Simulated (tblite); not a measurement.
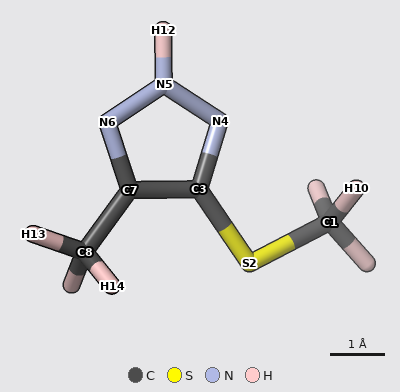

This is the input geometry for a relaxation of C4H7N3S. A stick model, seen at a tilt.

Theory: GFN2-xTB geometry optimisation, gas phase in tblite.

```xyz
15

C     2.8196    0.2970    0.1597
S     1.4789   -0.7751   -0.4252
C     0.0787    0.1100    0.0741
N     0.1184    1.2965    0.6948
N    -1.1875    1.5599    0.8624
N    -2.0857    0.6774    0.3801
C    -1.2765   -0.2646   -0.1332
C    -1.8235   -1.4719   -0.7739
H     2.7636    1.2734   -0.3273
H     2.7603    0.4281    1.2500
H     3.7709   -0.1570   -0.0896
H    -1.4955    2.4124    1.3175
H    -2.9298   -1.4697   -0.7610
H    -1.4915   -2.3799   -0.2591
H    -1.5048   -1.5284   -1.8187
```

> Where does the relaxation end?

After 40 geometry steps the energy has fallen by 3.66 kcal/mol. H9 moves most after the best rigid fit: 0.097 Å. By element the largest moves are H 0.097 Å, N 0.081 Å, C 0.049 Å, S 0.033 Å. Near-neighbour distances that change, for instance: N5–N6 1.348 → 1.316 Å, N6–C7 1.344 → 1.321 Å, N4–N5 1.343 → 1.322 Å, C8–H13 1.106 → 1.086 Å. Among the angles between lasting bonds that change: N5–N6–C7 101.2° → 105.3°, N6–C7–C8 121.2° → 124.6°, N4–N5–N6 118.3° → 115.1°.

Final geometry:

```xyz
15

C     2.7764    0.3182    0.1707
S     1.4886   -0.8058   -0.4341
C     0.0832    0.0890    0.0554
N     0.1273    1.2560    0.6844
N    -1.1439    1.5718    0.8616
N    -2.0083    0.6958    0.3940
C    -1.2762   -0.2708   -0.1310
C    -1.8247   -1.4819   -0.7812
H     2.6670    1.2786   -0.3224
H     2.6704    0.4328    1.2445
H     3.7298   -0.1369   -0.0766
H    -1.4269    2.4223    1.3210
H    -2.9096   -1.4508   -0.7533
H    -1.4708   -2.3744   -0.2672
H    -1.4868   -1.5358   -1.8152
```

After the run, drawn alike:

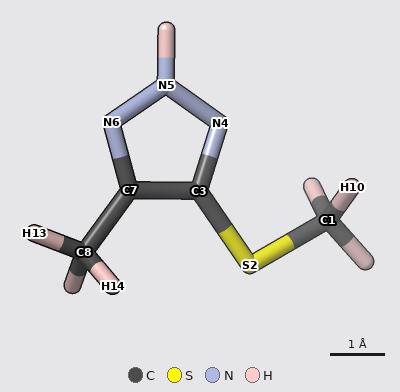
